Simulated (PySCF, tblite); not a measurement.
# C6H3BrN3−: geometry, infrared bands and NMR shifts

What infrared bands and NMR shifts should C6H3BrN3− (`Brc1cccc2[n-]nnc12`) show?

Computed with tblite 0.8.0 and PySCF 2.14.0, with density-fitted response routines of our own, on a single molecule in the gas phase. Atoms are numbered from 0 throughout.

## (1) Starting geometry

13 atoms, charge -1, multiplicity 1; geometry from: force field or distance geometry start.

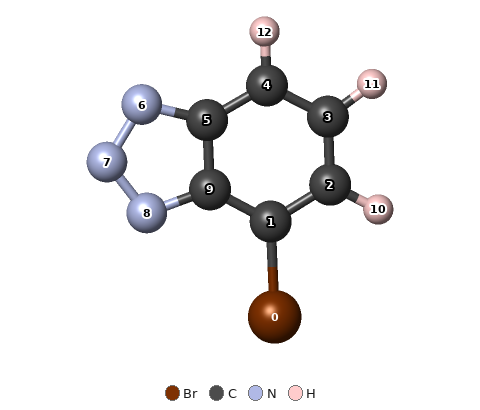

As it starts; bromine brown, carbon dark grey, nitrogen light blue, hydrogen pink, atoms numbered.

## (2) Relaxing the molecule with GFN2-xTB

The job: settings as JSON, then the geometry in Å.

```
{"job": {"kind": "relax", "xc": "GFN2-xTB", "basis": "xTB"}, "charge": -1, "multiplicity": 1}
Br    -0.446600     3.216800    -0.165800
C     -0.351700     1.302300    -0.079800
C     -1.536300     0.571100    -0.050400
C     -1.480400    -0.795500     0.005600
C     -0.254200    -1.432500     0.071100
C      0.938200    -0.745300     0.046400
N      2.248000    -1.068300     0.081500
N      2.936900     0.081100     0.044500
N      2.131100     1.109700    -0.021400
C      0.868800     0.646600    -0.015100
H     -2.503100     1.076400    -0.094700
H     -2.357100    -1.445500     0.033200
H     -0.197900    -2.516600     0.127400
```

Launch:

```bash
$ OMP_NUM_THREADS=1 python probes_run.py task.json out
```

The driver reads the jobs from task.json and runs them one after another.

The log of the run:

```text
step      E/eV     max force
  0    -746.40117    2.038
  1    -746.51965    0.850
  2    -746.54597    0.635
  3    -746.56966    0.316
  4    -746.57918    0.218
  5    -746.58361    0.185
  6    -746.58630    0.128
  7    -746.58878    0.125
  8    -746.58995    0.077
  9    -746.59040    0.058
 10    -746.59071    0.060
 11    -746.59109    0.067
 12    -746.59140    0.044
 13    -746.59157    0.027
 14    -746.59166    0.028
 15    -746.59172    0.025
 16    -746.59178    0.018
 17    -746.59182    0.016
 18    -746.59185    0.013
 19    -746.59187    0.009
```

Relaxation path:

```
step  energy from step 0 (eV)  largest force (eV/Å)
   0                   0.0000                2.0384
   1                  -0.1185                0.8501
   2                  -0.1448                0.6352
   3                  -0.1685                0.3164
   4                  -0.1780                0.2179
   5                  -0.1824                0.1853
   6                  -0.1851                0.1278
   7                  -0.1876                0.1247
   8                  -0.1888                0.0772
   9                  -0.1892                0.0580
  10                  -0.1895                0.0598
  11                  -0.1899                0.0670
  12                  -0.1902                0.0442
  13                  -0.1904                0.0269
  14                  -0.1905                0.0283
  15                  -0.1906                0.0253
  16                  -0.1906                0.0178
  17                  -0.1907                0.0156
  18                  -0.1907                0.0133
  19                  -0.1907                0.0095
```

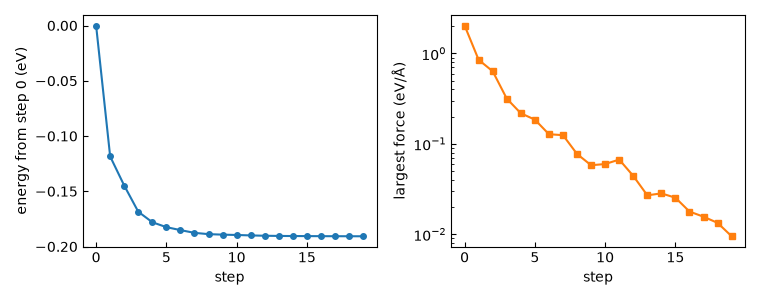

Energy and force, step by step.

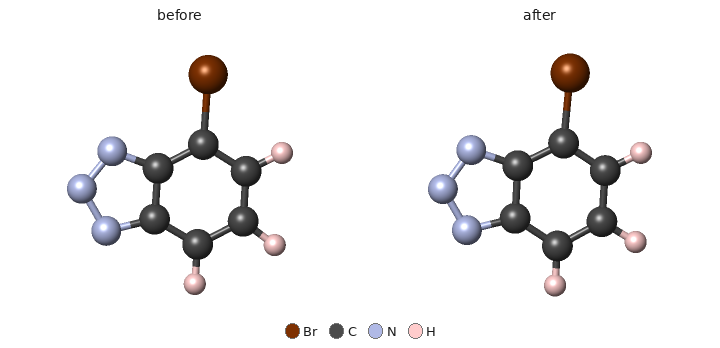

Before and after, at one scale.

Close pairs (by a distance rule), those that changed most:

```
  bond  before (Å)  after (Å)  change (Å)
 C5–C9       1.395      1.443      +0.048
 C2–C3       1.369      1.403      +0.034
 N6–N7       1.341      1.311      -0.029
 C1–C2       1.392      1.373      -0.020
 C4–C5       1.376      1.393      +0.016
C2–H10       1.092      1.082      -0.010
 C3–C4       1.383      1.375      -0.009
C3–H11       1.092      1.084      -0.008
```

The final coordinates are the input of the step that follows.

## (3) Harmonic vibrations with GFN2-xTB

The job: settings as JSON, then the geometry in Å.

```
{"job": {"kind": "ir", "xc": "GFN2-xTB", "basis": "xTB"}, "charge": -1, "multiplicity": 1}
Br    -0.498651     3.239645    -0.169056
C     -0.357269     1.320559    -0.073007
C     -1.508862     0.574000    -0.054845
C     -1.446162    -0.825311     0.016464
C     -0.246086    -1.493778     0.069606
C      0.924756    -0.739768     0.050258
N      2.232716    -1.066751     0.087516
N      2.911170     0.054359     0.042164
N      2.157933     1.126067    -0.023542
C      0.880597     0.700685    -0.022306
H     -2.473207     1.062849    -0.095020
H     -2.377924    -1.378682     0.029269
H     -0.203398    -2.573387     0.124771
```

The log of the run:

```text
mode    cm-1     km/mol
  1     124.2      0.26
  2     142.7      1.88
  3     202.6      6.19
  4     257.0      0.29
  5     274.3      1.15
  6     435.9      0.33
  7     478.7      0.00
  8     535.2      0.01
  9     552.2      4.16
 10     623.1      4.15
 11     679.3      2.83
 12     712.8      0.14
 13     775.9     20.00
 14     838.6      6.44
 15     855.3      0.14
 16     879.4     64.96
 17     890.3      0.56
 18    1002.5      2.85
 19    1090.3      2.29
 20    1131.1    108.47
 21    1162.8      7.22
 22    1195.9     14.12
 23    1224.5     57.55
 24    1298.0     98.57
 25    1300.0     12.94
 26    1336.8      0.88
 27    1439.2     21.44
 28    1482.8     13.33
 29    1552.9     26.79
 30    1600.5     13.56
 31    3024.8     67.57
 32    3050.4    158.95
 33    3060.3     62.43
```

Which atoms move in the most intense modes:

```
cm⁻¹  km/mol                               atoms
 879    65.0                    C1 42 %, C3 17 %
1131   108.5           N7 42 %, N6 22 %, N8 19 %
1224    57.5           N7 45 %, N6 26 %, N8 25 %
1298    98.6  C9 26 %, C5 24 %, N8 16 %, N6 12 %
1553    26.8  C5 30 %, C9 18 %, C3 17 %, C4 10 %
3025    67.6                            H11 81 %
3050   158.9                  H12 73 %, H10 16 %
3060    62.4                  H10 73 %, H12 12 %
```

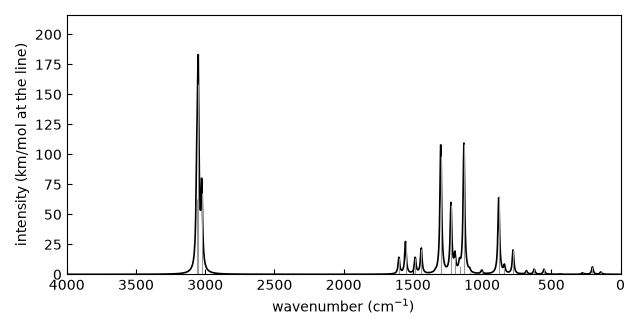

The infrared spectrum from these modes, unscaled. Lines are broadened to a width of 14 cm⁻¹ (Lorentzian).

## (4) Nuclear shieldings: PBE0/pcSseg-1

Same as in step 3 but for these lines:

```diff
@@ -1,2 +1,2 @@
-{"job": {"kind": "ir", "xc": "GFN2-xTB", "basis": "xTB"}, "charge": -1, "multiplicity": 1}
+{"job": {"kind": "nmr", "xc": "PBE0", "basis": "pcSseg-1"}, "charge": -1, "multiplicity": 1}
 Br    -0.498651     3.239645    -0.169056
```

Method: GIAO PBE0/pcSseg-1 NMR shielding, non-relativistic, gas phase.

The log of the run:

```text
coarse grid: 61192 points
cycle   1  E = -2967.7509555894  dE =  8.352e-01  |g| = 7.987e-01  |ddm| = 4.316e+00
cycle   2  E = -2967.7524931549  dE = -1.538e-03  |g| = 5.761e-01  |ddm| = 1.719e+00
cycle   3  E = -2967.7956745907  dE = -4.318e-02  |g| = 2.501e-01  |ddm| = 1.001e+00
cycle   4  E = -2967.8091317003  dE = -1.346e-02  |g| = 9.051e-02  |ddm| = 3.374e-01
cycle   5  E = -2967.8110116166  dE = -1.880e-03  |g| = 2.262e-02  |ddm| = 1.212e-01
cycle   6  E = -2967.8111055256  dE = -9.391e-05  |g| = 1.002e-02  |ddm| = 3.433e-02
cycle   7  E = -2967.8111268301  dE = -2.130e-05  |g| = 1.389e-03  |ddm| = 1.195e-02
cycle   8  E = -2967.8111272107  dE = -3.806e-07  |g| = 7.080e-04  |ddm| = 2.420e-03
final grid: 129416 points
cycle   9  E = -2967.8111573339  dE =  1.999e-07  |g| = 1.179e-03  |ddm| = 2.934e-03
cycle  10  E = -2967.8111565585  dE =  7.754e-07  |g| = 2.101e-03  |ddm| = 3.924e-03
cycle  11  E = -2967.8111576784  dE = -1.120e-06  |g| = 1.980e-04  |ddm| = 2.600e-03
cycle  12  E = -2967.8111576875  dE = -9.014e-09  |g| = 2.644e-05  |ddm| = 1.910e-04
cycle  13  E = -2967.8111576876  dE = -1.637e-10  |g| = 6.990e-06  |ddm| = 3.501e-05
converged SCF energy = -2967.8111576876

GIAO shielding tensors (ppm)
atom      isotropic    diamagn.    paramagn.     s11        s22        s33       span
  0 Br    2154.656    3121.496    -966.840   1746.277   1765.386   2952.306   1206.030
  1 C       58.837     252.143    -193.306    -11.611     82.786    105.335    116.946
  2 C       65.167     249.015    -183.847    -28.505     77.831    146.175    174.680
  3 C       68.949     254.365    -185.416    -32.042     72.508    166.382    198.423
  4 C       69.149     250.841    -181.693    -18.924     56.103    170.268    189.191
  5 C       32.947     250.775    -217.829    -25.619     -8.217    132.676    158.295
  6 N      -98.044     334.919    -432.963   -272.737   -169.045    147.652    420.389
  7 N     -198.887     319.702    -518.589   -493.665   -221.464    118.468    612.133
  8 N      -96.436     331.465    -427.901   -275.330   -164.339    150.360    425.690
  9 C       36.207     244.680    -208.473    -21.395     -3.067    133.082    154.477
 10 H       24.822      30.648      -5.827     18.731     24.900     30.833     12.102
 11 H       25.027      30.792      -5.765     20.453     26.780     27.847      7.394
 12 H       24.035      30.113      -6.078     19.529     25.376     27.199      7.669
```

It took 37 s on 1 thread of Arm Neoverse V1, shared host; peak memory 1 GiB.

Shifts follow as δ = σ(reference) − σ, with reference shieldings (ppm) from runs at the same level and on the same kind of geometry: 1H TMS 31.72, 13C TMS 186.9, 15N NH3 267.7, 79Br HBr 2622. The references are single molecules in the gas phase, so shifts against H2O, NH3, PH3, H3PO4 or CFCl3 are not on the usual liquid scales and can be off by tens of ppm.

```
atoms                         environment  σ (ppm)  δ (ppm)
   C5         ring-fusion aromatic carbon     32.9    154.0
   C9         ring-fusion aromatic carbon     36.2    150.7
   C1     aromatic carbon bearing bromine     58.8    128.1
   C2                         aromatic CH     65.2    121.8
   C3                         aromatic CH     68.9    118.0
   C4                         aromatic CH     69.1    117.8
  H12          hydrogen on an aromatic CH    24.03     7.68
  H10          hydrogen on an aromatic CH    24.82     6.90
  H11          hydrogen on an aromatic CH    25.03     6.69
  Br0                 bromine bonded to C     2155      467
   N7  pyridine-type nitrogen of an azole   -198.9    466.6
   N6  pyridine-type nitrogen of an azole    -98.0    365.8
   N8  pyridine-type nitrogen of an azole    -96.4    364.2
```

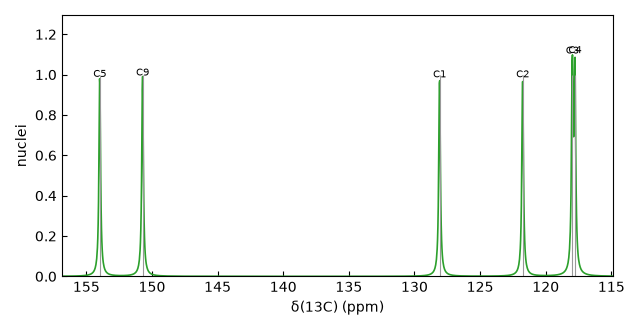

13C lines at the computed shifts, without couplings. Lines are broadened to a width of 0.14 ppm (Lorentzian).

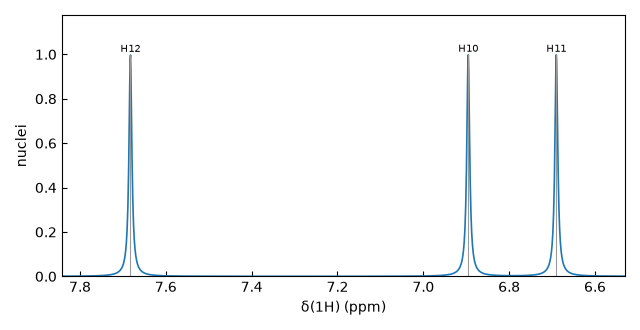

1H lines at the computed shifts, without couplings. Lines are broadened to a width of 0.01 ppm (Lorentzian).

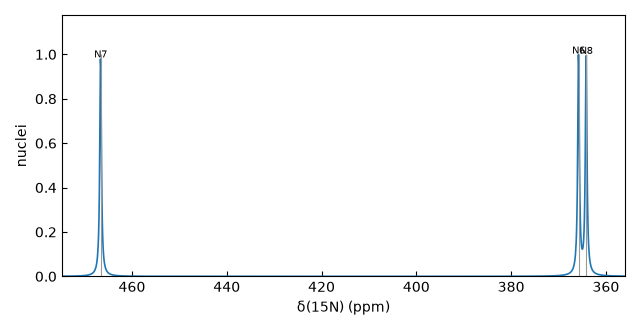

15N lines at the computed shifts, without couplings. Lines are broadened to a width of 0.41 ppm (Lorentzian).

The run also stored atomic charges by several schemes (e):

```
atoms  Mulliken    IAO  Hirshfeld  ESP fit
  Br0     -0.18  -0.07      -0.11    -0.10
   C1     -0.29  -0.07      -0.02    -0.66
   C2      0.00  -0.21      -0.11     0.04
   C3     -0.11  -0.20      -0.09    -0.30
   C4     -0.04  -0.18      -0.08    -0.51
   C5      0.03   0.03      -0.02     0.44
   N6     -0.36  -0.31      -0.24    -0.60
   N7     -0.12  -0.11      -0.14    -0.08
   N8     -0.35  -0.30      -0.23    -0.67
   C9      0.26   0.02      -0.03     0.96
```

Hirshfeld charges:

Br0 -0.11; C1 -0.02; C2 -0.11; C3 -0.09; C4 -0.08; C5 -0.02; N6 -0.24; N7 -0.14; N8 -0.23; C9 -0.03; H10 0.02; H11 0.02; H12 0.03

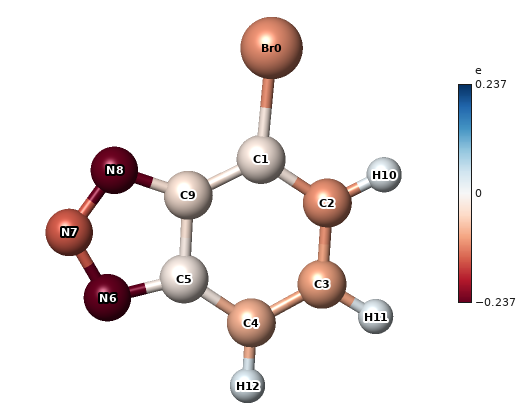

Hirshfeld charges, as colours on the atoms.

Mayer bond orders: Br0–C1 1.06, C1–C2 1.50, C2–C3 1.35, C3–C4 1.50, C4–C5 1.33, C5–N6 1.36, N6–N7 1.39, N7–N8 1.37, N8–C9 1.44, C9–C1 1.13, C9–C5 1.10.

Ring of atoms C1, C2, C3, C4, C5, C9: NICS(0) -10.9, NICS(1) -11.8, NICS(1)zz -29.0 ppm (means of both faces).

Ring of atoms C5, N6, N7, N8, C9: NICS(0) -13.3, NICS(1) -16.3, NICS(1)zz -41.1 ppm (means of both faces).

## (5) Results

| quantity | value |
| --- | --- |
| strongest single infrared mode (GFN2-xTB) | 3050 cm⁻¹, 159 km/mol |
| zero-point energy (GFN2-xTB) | 50.3 kcal/mol |
| 13C shifts against TMS (PBE0/pcSseg-1) | 154.0, 150.7, 128.1, 121.8, 118.0, 117.8 ppm |
| 1H shifts against TMS (PBE0/pcSseg-1) | 7.68, 6.90, 6.69 ppm |
| 79Br shifts against HBr (PBE0/pcSseg-1) | 467 ppm |
| 15N shifts against NH3 (PBE0/pcSseg-1) | 466.6, 365.8, 364.2 ppm |

Over 19 steps the energy fell by 0.191 eV; of the close pairs, C5–C9 changed most, 1.395 to 1.443 Å. No mode is imaginary among the 33: a minimum at this level. The strongest single mode, at 3050 cm⁻¹, moves mainly H12. GFN2-xTB is a fitted tight-binding method: band positions and strengths are rough. Its intensities can rank the bands wrongly. C1 stands next to heavy halogen, whose spin-orbit shielding this run leaves out, so the computed shift lies too far downfield, most of all for carbon beside Br or I. At PBE0/pcSseg-1: The largest span, 1206 ppm, is at Br0, where the paramagnetic term is -967 ppm. NICS(1)zz of -29 ppm above the planar ring from C1 marks a diatropic (aromatic) ring current. NICS(1)zz of -41 ppm above the planar ring from C5 marks a diatropic (aromatic) ring current. Spin-orbit coupling is left out, which matters for shieldings and couplings at and beside the heavy atoms.
